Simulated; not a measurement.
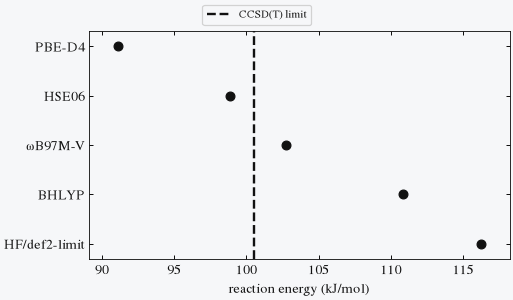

Electronic reaction energy of CH₄F₂OSSi (CO[Si](F)(F)S) + GaHSF₂ ([F][Ga]([F])[SH]) → SiH₂S₂F₂ (F[Si](F)(S)S) + CH₃F₂GaO (C[O][Ga]([F])[F]) (SMILES in brackets) at several levels (functionals in def2-TZVPP unless a basis is named), isolated molecules at PBE0-D4 triple-zeta geometries, minima by their frequencies, no zero-point or thermal terms. The line is frozen-core CCSD(T) at the basis limit (MP2 extrapolated from triple and quadruple zeta, plus CCSD(T) less MP2 in a smaller set). No dispersion term is added to HSE06 and BHLYP.

What do zero-point energy and temperature add?

Zero-point change −1.8 kJ/mol; at 298.15 K and 1 bar the CCSD(T) limit plus thermal terms gives an enthalpy of reaction of 99.0 and a free energy of 98.5 kJ/mol (harmonic PBE0-D4 modes, ideal gas).

Which level comes closest to the line (CCSD(T) limit), and which misses most?

Closest HSE06 (98.9 kJ/mol), against 100.5 kJ/mol; farthest HF/def2-limit (116.2 kJ/mol).

Caveats: no scalar relativity up to krypton; outer-core shells are correlated without core-valence functions, which makes the correlated values less sure; one conformer of each flexible molecule.
